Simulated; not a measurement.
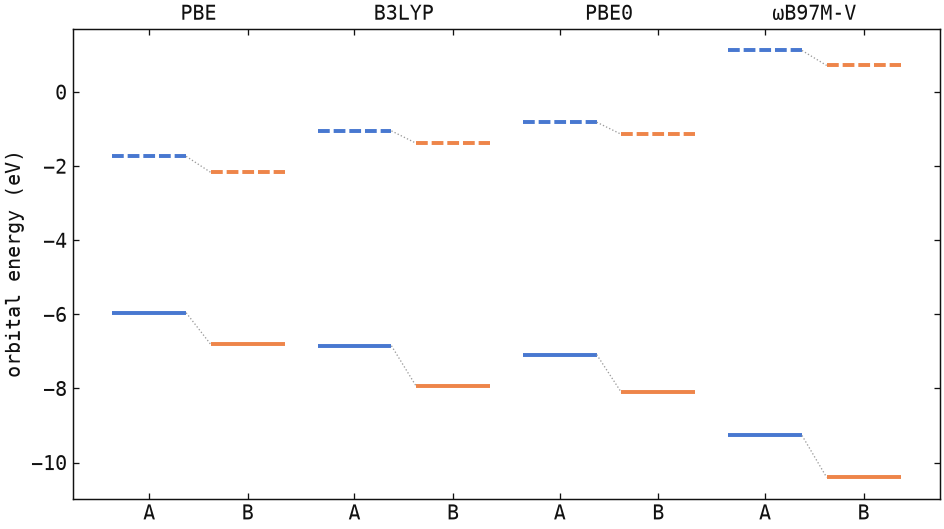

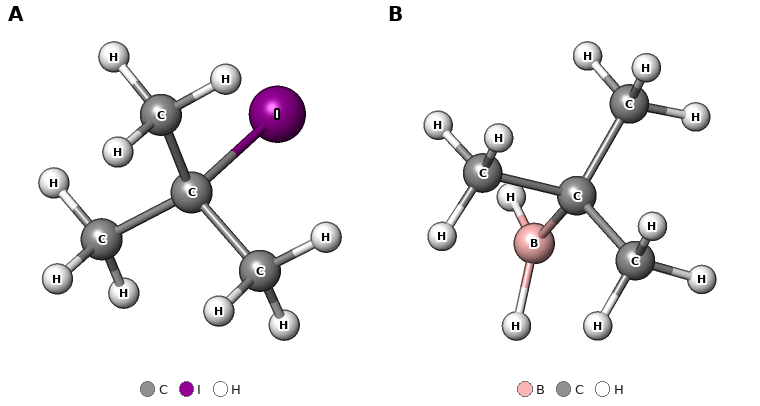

One change: A, C₄H₉I (SMILES CC(C)(C)I), becomes B, C₄H₁₁B (SMILES BC(C)(C)C). I on C is replaced by BH₂. HOMO (solid) and LUMO (dashed) computed in def2-TZVPP at PBE0-D4/def2-TZVP geometries, both minima by their frequencies, gas phase. Empty levels above zero depend strongly on the basis.

> What does the change do to HOMO and LUMO?

PBE: the HOMO falls by 0.86 eV, the LUMO falls by 0.43 eV, and the separation goes from 4.22 to 4.64 eV. B3LYP: the HOMO falls by 1.09 eV, the LUMO falls by 0.33 eV, and the separation goes from 5.80 to 6.55 eV. PBE0: the HOMO falls by 1.02 eV, the LUMO falls by 0.33 eV, and the separation goes from 6.27 to 6.97 eV. ωB97M-V: the HOMO falls by 1.13 eV, the LUMO falls by 0.40 eV, and the separation goes from 10.39 to 11.12 eV.

> Do the functionals agree on the effect?

They agree on the direction for both levels; the HOMO shift lies between −1.13 and −0.86 eV and the LUMO shift between −0.43 and −0.33 eV, while the separations themselves differ by up to 6.5 eV between functionals.

Caveats: core potentials past krypton; spin-orbit coupling is left out, and with I it can shift these values.
